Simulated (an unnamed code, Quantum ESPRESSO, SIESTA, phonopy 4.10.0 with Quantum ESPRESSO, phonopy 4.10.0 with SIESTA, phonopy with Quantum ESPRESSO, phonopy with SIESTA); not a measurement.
## BaNb (Pm-3m): converging finite-displacement phonons

Wanted: convergence of finite-displacement phonons of BaNb (Pm-3m).

Main program and level: Quantum ESPRESSO 7.5; DFT PBEsol, plane waves, GBRV ultrasoft pseudopotentials (first level).

The structure was built from a prototype and need not be the compound's stable phase.

## Step 1: Set-up

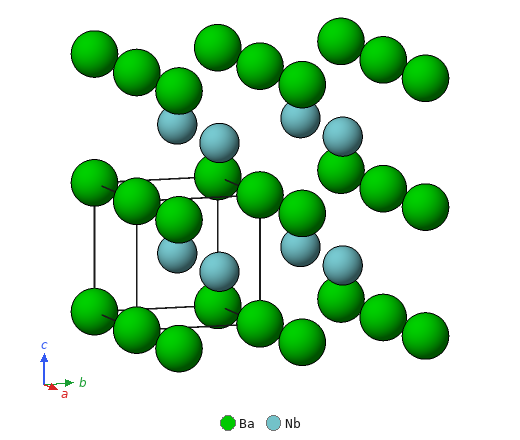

Start, viewed slightly off an axis; barium green, niobium teal. 2×2×2 cells are drawn. Some periodic images of atoms are drawn too.

Coordinates:

```cif
data_structure
_symmetry_space_group_name_H-M 'P 1'
_symmetry_Int_Tables_number 1
_cell_length_a 4.2534
_cell_length_b 4.2534
_cell_length_c 4.2534
_cell_angle_alpha 90.000
_cell_angle_beta 90.000
_cell_angle_gamma 90.000
_cell_volume 76.95
loop_
_atom_site_label
_atom_site_type_symbol
_atom_site_fract_x
_atom_site_fract_y
_atom_site_fract_z
_atom_site_occupancy
Ba1 Ba 0.00000 0.00000 0.00000 1
Nb2 Nb 0.50000 0.50000 0.50000 1
```

## Step 2: A probe with smearing

A cheap run with smearing and empty bands tells whether the crystal has a gap, which sets the smearing width and the k meshes later on.

This step: DFT PBEsol, scalar-relativistic, plane waves, PAW; PAW set soft_1 (unnamed code).

Contents of input.yaml:

```yaml
crystal:
  lattice:
    - [4.25339982, 0.0, 0.0]
    - [0.0, 4.25339982, 0.0]
    - [0.0, 0.0, 4.25339982]
  atoms:
    - { symbol: Ba, position: [0.0, 0.0, 0.0] }
    - { symbol: Nb, position: [0.5, 0.5, 0.5] }
kpoints:
  mp_grid: { grid: [4, 4, 4] }
hamiltonian:
  xc: pbesol
  pseudopotentials: { kind: paw, paw: { folder: soft_1 }, xc_functional: pbe }
scf:
  occupations: { method: gaussian, width: 0.1 }
output:
  forces: true
  stress: true
  eigenvalues: true
```

The run is started by

```bash
dft run input.yaml --threads 4 --pin off --max-ram 9216MiB --backend cpu --events-out ev --progress --plain --runs-dir out
```

Numbers of over 12 decimals in the logs are rounded to 6 here.

The log of the run:

```text
Engine: dft, x86_64-unknown-linux-gnu
Pseudopotentials: kind: paw
Pseudopotential: Ba, paw, valence charge 10, recommended cutoff 420 eV (normal), soft_1/Ba.paw
Pseudopotential: Nb, paw, valence charge 13, recommended cutoff 420 eV (normal), soft_1/Nb.paw
Functional definition: PBEsol
  exchange = pbesol_x
  correlation = pbesol_c
Crystal: 2 atoms, lattice volume = 76.950 Å³
Basis set: ecut = 420 eV, 1503 PW (Γ), exchange–correlation on 60×60×60 points (8 copies of the dense FFT grid, shifted against one another)
Bands: 16, of which v1, the nominal top of the filled ones, is band 12 counted from 1 (11 counted from 0)
Symmetry: 48 space group operations
Space group: Pm-3m (ITA 221), of the structure as read, at distance tolerance 4.3e-5 Å
k-points: 10 of 64
Non-local potential: Ba, projectors of the file, l = 0: 3, l = 1: 2, l = 2: 2, l = 3: 2
Non-local potential: Nb, projectors of the file, l = 0: 3, l = 1: 2, l = 2: 2, l = 3: 1
[...]
E_ewald      = -1644.879376
  E_core_change = 0.340147  (= ΣΔE_core)
  E_smearing   = -0.054036  (= −TS)
  E_closure    = 0.000000  (closes the sum)
  Σ components = -10354.493072   (vs F -10354.493072, Δ=0.00e0)
--- Forces (eV/Å), atoms counted from 1 ---
  atom   1  Ba    -0.00000000    -0.00000000    -0.00000000
  atom   2  Nb     0.00000000     0.00000000    -0.00000000
  max |Σ_I F_I| component: 4.24e-30 eV/Å
--- Stress (GPa, compression-positive) ---
       -7.347610       0.000000       0.000000
        0.000000      -7.347610      -0.000000
        0.000000       0.000000      -7.347610
  P = ⅓ Tr σ = -7.3476 GPa (-73.476 kbar)
--- Band table (eV; the first three rows and the last of 10) ---
  k-point 0: bands = [... 8 lower, 4.8843, 7.1028, 7.1028, 8.8272, 8.8272, 8.8272, 11.5500, 11.5500]
  k-point 1: bands = [... 8 lower, 5.6729, 7.3972, 7.5516, 8.7593, 8.7593, 8.9312, 10.8075, 11.1230]
  k-point 2: bands = [... 8 lower, 7.1754, 7.4911, 7.8244, 8.7251, 8.7251, 9.0448, 9.7827, 10.0039]
  k-point 9: bands = [... 8 lower, 8.3722, 8.3722, 8.3722, 8.4512, 8.4512, 8.4512, 9.6651, 9.6651]
[key lines of the parts left out:]
SCF converged after 9 iterations
Free energy (F): -10354.493072 eV
Fermi energy:    8.361285 eV
```

It took 0.63 s on 4 threads of Intel Xeon at 2.70GHz, shared host; peak memory 0.36 GiB; 1.5 s of CPU time.

Numbers from this step:

| Item | Value |
| --- | --- |
| pressure | -7.348 GPa |
| volume per atom | 38.48 Å³ |
| gap on the k-mesh | 0 eV |

No gap opens on this mesh, so smearing is kept; the start stands at -7.3 GPa.

## Step 3: Relaxing the cell, Quantum ESPRESSO PBEsol

A level has its own equilibrium cell, which is sought here; levels that aren't relaxed below take the first one's cell. Plane waves with GBRV ultrasoft potentials: the basis doesn't move with the atoms and converges with the cutoff.

This step: DFT PBEsol, plane waves, GBRV ultrasoft pseudopotentials (Quantum ESPRESSO 7.5).

Contents of relax.py:

```python
import os
import numpy as np
from ase.io import read, write
from ase.calculators.espresso import Espresso, EspressoProfile
from ase.constraints import FixSymmetry
from ase.optimize import BFGS
from ase.filters import FrechetCellFilter

def calculator(label):
    return Espresso(profile=EspressoProfile(command='mpirun -n 4 pw.x -nk 4', pseudo_dir=os.path.abspath('pseudo')), directory=label,
                    pseudopotentials={'Ba': 'Ba.upf', 'Nb': 'Nb.upf'}, kpts=(10, 10, 10),
                    input_data=dict(ecutwfc=54.0, ecutrho=324.0, occupations='smearing', smearing='fd', degauss=0.00735, conv_thr=1e-10,
                                    mixing_beta=0.7, electron_maxstep=200, tprnfor=True, tstress=True, disk_io='none'))

atoms = read('POSCAR')
atoms.set_constraint(FixSymmetry(atoms, symprec=1e-3))
atoms.calc = calculator('relax')
opt = BFGS(FrechetCellFilter(atoms), trajectory='relax.traj')
if not opt.run(fmax=0.002, steps=80):
    raise RuntimeError('relaxation not converged')
print('cell', atoms.cell.cellpar().round(4), 'volume per atom', round(atoms.get_volume() / len(atoms), 4))
```

Contents of POSCAR:

```
Ba Nb
 1.0000000000000000
     4.2533998200000003    0.0000000000000000    0.0000000000000000
     0.0000000000000000    4.2533998200000003    0.0000000000000000
     0.0000000000000000    0.0000000000000000    4.2533998200000003
 Ba  Nb 
   1   1
Direct
  0.0000000000000000  0.0000000000000000  0.0000000000000000
  0.5000000000000000  0.5000000000000000  0.5000000000000000
```

The run is started by

```bash
python relax.py
```

The log of the run:

```text
[clock times left out]
Step          Energy          fmax
BFGS:    0    -2555.555180        1.739740
BFGS:    1    -2555.680725        1.639185
BFGS:    2    -2556.338794        0.409528
BFGS:    3    -2556.354932        0.263128
BFGS:    4    -2556.364755        0.018671
BFGS:    5    -2556.364781        0.000639
cell [ 3.7216  3.7216  3.7216 90.     90.     90.    ] volume per atom 25.7725
```

The steps of the relaxation:

```csv
step,energy less that of the first step (eV),volume (Å³)
1,0.0000,76.95
2,-0.1255,74.13
3,-0.7836,54.92
4,-0.7998,49.70
5,-0.8096,51.68
6,-0.8096,51.55
```

| cell as run | before | after | change |
| --- | --- | --- | --- |
| a (Å) | 4.253 | 3.722 | -12.5 % |
| b (Å) | 4.253 | 3.722 | -12.5 % |
| c (Å) | 4.253 | 3.722 | -12.5 % |
| volume (Å³/atom) | 38.48 | 25.77 | -33.0 % |

Final coordinates:

```cif
data_structure
_symmetry_space_group_name_H-M 'P 1'
_symmetry_Int_Tables_number 1
_cell_length_a 3.7216
_cell_length_b 3.7216
_cell_length_c 3.7216
_cell_angle_alpha 90.000
_cell_angle_beta 90.000
_cell_angle_gamma 90.000
_cell_volume 51.55
loop_
_atom_site_label
_atom_site_type_symbol
_atom_site_fract_x
_atom_site_fract_y
_atom_site_fract_z
_atom_site_occupancy
Ba1 Ba 0.00000 0.00000 0.00000 1
Nb2 Nb 0.50000 0.50000 0.50000 1
```

Numbers from this step:

- volume per atom: 25.77 Å³

The cutoff is raised for this step, since the stress converges more slowly than the forces and a low one would shrink the cell.

## Step 4: Forces on displaced atoms, Quantum ESPRESSO PBEsol (own cell)

At the zone centre all cells move alike, so single atoms of the unit cell are moved, by 0.02 Å along the few directions that symmetry leaves unlike. A plane-wave run of another program serves as the yardstick of the series.

Contents of forces.py:

```python
import os
import numpy as np
from ase.io import read, write
from ase.calculators.espresso import Espresso, EspressoProfile
from glob import glob

def calculator(label):
    return Espresso(profile=EspressoProfile(command='mpirun -n 4 pw.x -nk 4', pseudo_dir=os.path.abspath('pseudo')), directory=label,
                    pseudopotentials={'Ba': 'Ba.upf', 'Nb': 'Nb.upf'}, kpts=(10, 10, 10),
                    input_data=dict(ecutwfc=40.0, ecutrho=240.0, occupations='smearing', smearing='fd', degauss=0.00735, conv_thr=1e-10,
                                    mixing_beta=0.7, electron_maxstep=200, tprnfor=True, tstress=False, disk_io='none'))

forces = []
for name in sorted(glob('POSCAR-*')):
    atoms = read(name, format='vasp')
    atoms.calc = calculator(name.replace('POSCAR', 'disp'))
    forces.append(atoms.get_forces())
    print(name, 'energy', round(atoms.get_potential_energy(), 6), 'eV  largest force', round(float(abs(forces[-1]).max()), 5), 'eV/A', flush=True)
np.save('forces.npy', np.array(forces))
```

Contents of POSCAR:

```
Ba Nb
 1.0000000000000000
     3.7215951000000009    0.0000000000000000    0.0000000000000000
     0.0000000000000000    3.7215951000000009    0.0000000000000000
     0.0000000000000000    0.0000000000000000    3.7215951000000009
 Ba  Nb 
   1   1
Direct
  0.0000000000000000  0.0000000000000000  0.0000000000000000
  0.5000000000000000  0.5000000000000000  0.5000000000000000
```

Contents of displace.py:

```python
import phonopy
from phonopy.interface.calculator import read_crystal_structure, write_supercells_with_displacements

cell, info = read_crystal_structure('POSCAR', interface_mode='vasp')
ph = phonopy.Phonopy(cell, supercell_matrix=[1, 1, 1], primitive_matrix='P')
ph.generate_displacements(distance=0.02)
write_supercells_with_displacements('vasp', ph.supercell, ph.supercells_with_displacements)
ph.save('phonopy_disp.yaml')
print(len(ph.supercells_with_displacements), 'displaced supercells of', len(ph.supercell), 'atoms')
```

The run is started by

```bash
python displace.py
python forces.py
```

The log of the run:

```text
POSCAR-001 energy -2556.350966 eV  largest force 0.07465 eV/A
POSCAR-002 energy -2556.350958 eV  largest force 0.07502 eV/A
```

The largest force component is 0.075 eV/Å. The forces are taken at 40 Ry, well under the cutoff of the relaxation, so they carry a larger basis error.

## Step 5: From forces to phonons, Quantum ESPRESSO PBEsol (own cell)

Forces over shifts give the constants, symmetry fills in the rest, and the drift of the forces is removed so that the acoustic modes vanish at Γ.

Contents of phonons.py:

```python
import numpy as np
import phonopy

ph = phonopy.load('phonopy_disp.yaml', produce_fc=False, is_nac=False)
f = np.load('forces.npy')
ph.forces = f - f.mean(axis=1, keepdims=True)
ph.produce_force_constants()
ph.symmetrize_force_constants()
ph.run_qpoints([[0, 0, 0]])
print('THz', np.round(ph.qpoints.frequencies[0], 3))
ph.set_irreps([0, 0, 0], degeneracy_tolerance=0.05)
ph.show_irreps()
```

The run is started by

```bash
python phonons.py
```

The log of the run:

```text
THz [-0.    -0.     0.     4.062  4.062  4.062]

-------------------------------
  Irreducible representations
-------------------------------
q-point: [0. 0. 0.]
Point group: m-3m
Point group at q-point: m-3m

Original rotation matrices:

     1         2         3         4         5         6
 --------  --------  --------  --------  --------  --------
  1  0  0  -1  0  0   0 -1  0   0  1  0  -1  0  0   1  0  0
  0  1  0   0 -1  0   1  0  0  -1  0  0   0 -1  0   0  1  0
  0  0  1   0  0 -1   0  0  1   0  0 -1   0  0  1   0  0 -1

     7         8         9        10        11        12
 --------  --------  --------  --------  --------  --------
  0  1  0   0 -1  0   1  0  0  -1  0  0   0 -1  0   0  1  0
 -1  0  0   1  0  0   0 -1  0   0  1  0  -1  0  0   1  0  0
  0  0  1   0  0 -1   0  0 -1   0  0  1   0  0 -1   0  0  1

    13        14        15        16        17        18
 --------  --------  --------  --------  --------  --------
 -1  0  0   1  0  0   0  1  0   0 -1  0   0  0  1   0  0 -1
  0  1  0   0 -1  0   1  0  0  -1  0  0   1  0  0  -1  0  0
  0  0 -1   0  0  1   0  0 -1   0  0  1   0  1  0   0 -1  0

    19        20        21        22        23        24
 --------  --------  --------  --------  --------  --------
  0  0  1   0  0 -1   0  0  1   0  0 -1   0  0  1   0  0 -1
  0 -1  0   0  1  0  -1  0  0   1  0  0   0  1  0   0 -1  0
  1  0  0  -1  0  0   0 -1  0   0  1  0  -1  0  0   1  0  0

    25        26        27        28        29        30
 --------  --------  --------  --------  --------  --------
  0  0 -1   0  0  1   0  0 -1   0  0  1   0  0 -1   0  0  1
  1  0  0  -1  0  0   0 -1  0   0  1  0  -1  0  0   1  0  0
  0 -1  0   0  1  0  -1  0  0   1  0  0   0  1  0   0 -1  0

    31        32        33        34        35        36
 --------  --------  --------  --------  --------  --------
  0  0 -1   0  0  1   0  1  0   0 -1  0   1  0  0  -1  0  0
[...]
37        38        39        40        41        42
 --------  --------  --------  --------  --------  --------
[...]
43        44        45        46        47        48
 --------  --------  --------  --------  --------  --------
[...]
Transformation matrix:

 1.000  0.000  0.000
 0.000  1.000  0.000
 0.000  0.000  1.000

Rotation matrices after transformation matrix:

     E         i        C4        S4       C4^2       sgh
 --------  --------  --------  --------  --------  --------
[...]
C4        S4       C4^2       sgh       C2        sgd
 --------  --------  --------  --------  --------  --------
[...]
C4^2       sgh       C2        sgd       C3        S6
 --------  --------  --------  --------  --------  --------
[...]
C2        sgd       C3        S6        C4        S4
 --------  --------  --------  --------  --------  --------
[...]
C3        S6        C2        sgd       C3        S6
 --------  --------  --------  --------  --------  --------
[...]
C4        S4        C3        S6        C4        S4
 --------  --------  --------  --------  --------  --------
[...]
0  1  0   0 -1  0   0  0  1   0  0 -1   0  0  1   0  0 -1
  1  0  0  -1  0  0   1  0  0  -1  0  0   0 -1  0   0  1  0

    C3        S6        C2        sgd       C3        S6
 --------  --------  --------  --------  --------  --------
  0 -1  0   0  1  0  -1  0  0   1  0  0   0 -1  0   0  1  0
  0  0  1   0  0 -1   0  0  1   0  0 -1   0  0 -1   0  0  1
 -1  0  0   1  0  0   0  1  0   0 -1  0   1  0  0  -1  0  0

    C2        sgd       C3        S6        C4        S4
 --------  --------  --------  --------  --------  --------
 -1  0  0   1  0  0   0  1  0   0 -1  0   1  0  0  -1  0  0
  0  0 -1   0  0  1   0  0 -1   0  0  1   0  0 -1   0  0  1
  0 -1  0   0  1  0  -1  0  0   1  0  0   0  1  0   0 -1  0

Character table:

  1 (  -0.000): T1u
    ( 3,   0.0) ( 3, 180.0) ( 1,   0.0) ( 1, 180.0) ( 1, 180.0) ( 1,   0.0)
    ( 1,   0.0) ( 1, 180.0) ( 1, 180.0) ( 1,   0.0) ( 1, 180.0) ( 1,   0.0)
    ( 1, 180.0) ( 1,   0.0) ( 1, 180.0) ( 1,   0.0) ( 0,   0.0) ( 0,   0.0)
    ( 1, 180.0) ( 1,   0.0) ( 0,   0.0) ( 0,   0.0) ( 1,   0.0) ( 1, 180.0)
    ( 0,   0.0) ( 0,   0.0) ( 1, 180.0) ( 1,   0.0) ( 0,   0.0) ( 0,   0.0)
    ( 1,   0.0) ( 1, 180.0) ( 0,   0.0) ( 0,   0.0) ( 1,   0.0) ( 1, 180.0)
    ( 0,   0.0) ( 0,   0.0) ( 1, 180.0) ( 1,   0.0) ( 0,   0.0) ( 0,   0.0)
    ( 1, 180.0) ( 1,   0.0) ( 0,   0.0) ( 0,   0.0) ( 1,   0.0) ( 1, 180.0)

  4 (   4.062): T1u
    ( 3,   0.0) ( 3, 180.0) ( 1,   0.0) ( 1, 180.0) ( 1, 180.0) ( 1,   0.0)
    ( 1,   0.0) ( 1, 180.0) ( 1, 180.0) ( 1,   0.0) ( 1, 180.0) ( 1,   0.0)
    ( 1, 180.0) ( 1,   0.0) ( 1, 180.0) ( 1,   0.0) ( 0,   0.0) ( 0,   0.0)
    ( 1, 180.0) ( 1,   0.0) ( 0,   0.0) ( 0,   0.0) ( 1,   0.0) ( 1, 180.0)
    ( 0,   0.0) ( 0,   0.0) ( 1, 180.0) ( 1,   0.0) ( 0,   0.0) ( 0,   0.0)
    ( 1,   0.0) ( 1, 180.0) ( 0,   0.0) ( 0,   0.0) ( 1,   0.0) ( 1, 180.0)
    ( 0,   0.0) ( 0,   0.0) ( 1, 180.0) ( 1,   0.0) ( 0,   0.0) ( 0,   0.0)
    ( 1, 180.0) ( 1,   0.0) ( 0,   0.0) ( 0,   0.0) ( 1,   0.0) ( 1, 180.0)
```

Numbers from this step:

```yaml
highest_optical_zone_centre_mode_no_lo_to_term: 135.5 cm⁻¹
lowest_optical_zone_centre_mode: 135.5 cm⁻¹
```

No LO-TO term; unit eigenvectors of the mass-weighted matrix. The modes at Γ (shares of kinetic energy by element, %):

```
mode  frequency (cm⁻¹)  symmetry  Ba %  Nb %
   1               0.0       T1u    60    40
   2               0.0       T1u    60    40
   3               0.0       T1u    60    40
   4             135.5       T1u    40    60
   5             135.5       T1u    40    60
   6             135.5       T1u    40    60
```

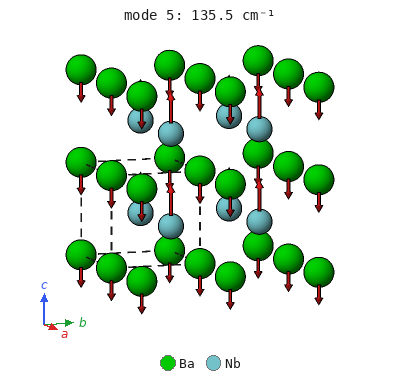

Displacement patterns of mode 5 at Γ; arrows are exaggerated. 2×2×2 cells are drawn. Some periodic images of atoms are drawn too.

The lowest optical mode at Γ lies at 136 cm⁻¹.

## Step 6: Displaced cells, basis TZP

Each added shell lets the density follow the moving atom better, at a higher cost. Strictly confined atomic orbitals (TZP) keep the basis small; forces then carry an error of the basis and a ripple from the real-space grid.

This step: DFT PBEsol, numerical atomic orbitals (TZP), PseudoDojo norm-conserving pseudopotentials converted to PSML (SIESTA 5.4.2).

Contents of forces.py:

```python
import os
import numpy as np
from ase.io import read, write
from ase.units import Rydberg
from ase.calculators.siesta import Siesta
from ase.calculators.siesta.parameters import Species
from glob import glob

def calculator(label):
    return Siesta(label='siesta', directory=label, command='mpirun -n 4 siesta < PREFIX.fdf > PREFIX.out', xc='PBEsol', basis_set='TZP',
                  energy_shift=0.02 * Rydberg, mesh_cutoff=800 * Rydberg, spin='non-polarized', pseudo_path=os.path.abspath('pseudo'), symlink_pseudos=True,
                  species=[Species(symbol=e, basis_set='TZP', pseudopotential=e + '.psml') for e in ['Ba', 'Nb']],
                  fdf_arguments={'kgrid.MonkhorstPack': ['12 0 0 0.0', '0 12 0 0.0', '0 0 12 0.0'], 'SCF.DM.Tolerance': 1e-6, 'MaxSCFIterations': 200, 'SCF.MustConverge': True,
                                 'ElectronicTemperature': '0.1 eV', 'SCF.Mixer.Weight': 0.2, 'SCF.Mixer.History': 8, 'Diag.ParallelOverK': True,
                                 'Grid.CellSampling': ['0.5 0.5 0.0', '0.5 0.0 0.5', '0.0 0.5 0.5']})

forces = []
for name in sorted(glob('POSCAR-*')):
    atoms = read(name, format='vasp')
    atoms.calc = calculator(name.replace('POSCAR', 'disp'))
    forces.append(atoms.get_forces())
    print(name, 'energy', round(atoms.get_potential_energy(), 6), 'eV  largest force', round(float(abs(forces[-1]).max()), 5), 'eV/A', flush=True)
np.save('forces.npy', np.array(forces))
```

POSCAR is that of step 4.

displace.py is that of step 4.

The run is started by

```bash
python displace.py
python forces.py
```

The log of the run:

```text
POSCAR-001 energy -2449.581177 eV  largest force 0.16027 eV/A
POSCAR-002 energy -2449.581188 eV  largest force 0.1614 eV/A
```

The largest force component is 0.16 eV/Å.

## Step 7: Force constants by phonopy, basis TZP

phonons.py is that of step 5.

The run is started by

```bash
python phonons.py
```

The log of the run:

```text
THz [0.   0.   0.   5.95 5.95 5.95]

-------------------------------
  Irreducible representations
-------------------------------
q-point: [0. 0. 0.]
Point group: m-3m
Point group at q-point: m-3m

Original rotation matrices:

     1         2         3         4         5         6
 --------  --------  --------  --------  --------  --------
  1  0  0  -1  0  0   0 -1  0   0  1  0  -1  0  0   1  0  0
  0  1  0   0 -1  0   1  0  0  -1  0  0   0 -1  0   0  1  0
  0  0  1   0  0 -1   0  0  1   0  0 -1   0  0  1   0  0 -1

     7         8         9        10        11        12
 --------  --------  --------  --------  --------  --------
[...]
13        14        15        16        17        18
 --------  --------  --------  --------  --------  --------
[...]
37        38        39        40        41        42
[...]
43        44        45        46        47        48
[...]
Transformation matrix:

 1.000  0.000  0.000
 0.000  1.000  0.000
 0.000  0.000  1.000

Rotation matrices after transformation matrix:

[...]
C4        S4       C4^2       sgh       C2        sgd
[...]
C4^2       sgh       C2        sgd       C3        S6
[...]
C2        sgd       C3        S6        C4        S4
[...]
C3        S6        C2        sgd       C3        S6
[...]
C4        S4        C3        S6        C4        S4
[...]
C3        S6        C2        sgd       C3        S6
 --------  --------  --------  --------  --------  --------
[...]
C2        sgd       C3        S6        C4        S4
 --------  --------  --------  --------  --------  --------
[...]
0  0 -1   0  0  1   0  0 -1   0  0  1   0  0 -1   0  0  1
  0 -1  0   0  1  0  -1  0  0   1  0  0   0  1  0   0 -1  0

Character table:

  1 (   0.000): T1u
    ( 3,   0.0) ( 3, 180.0) ( 1,   0.0) ( 1, 180.0) ( 1, 180.0) ( 1,   0.0)
    ( 1,   0.0) ( 1, 180.0) ( 1, 180.0) ( 1,   0.0) ( 1, 180.0) ( 1,   0.0)
    ( 1, 180.0) ( 1,   0.0) ( 1, 180.0) ( 1,   0.0) ( 0,   0.0) ( 0,   0.0)
[...]
4 (   5.950): T1u
[...]
( 0,   0.0) ( 0,   0.0) ( 1, 180.0) ( 1,   0.0) ( 0,   0.0) ( 0,   0.0)
    ( 1, 180.0) ( 1,   0.0) ( 0,   0.0) ( 0,   0.0) ( 1,   0.0) ( 1, 180.0)
```

The highest optical mode goes from 136 cm⁻¹ in the first run to 198 cm⁻¹ in the same cell.

(Continued in part 2 of 3.)

[Host names and launcher messages were left out of these logs when they were recorded.]

[Logs are printed without paths, hosts, clocks, repeated set-up lines and the standing remarks that a program may print on its own settings, such as how far it seeks lower states.]

[Hosts, paths, dates, database ids (printed as entryN), source tags and the programs' standing remarks are cut or masked in the printed files.]
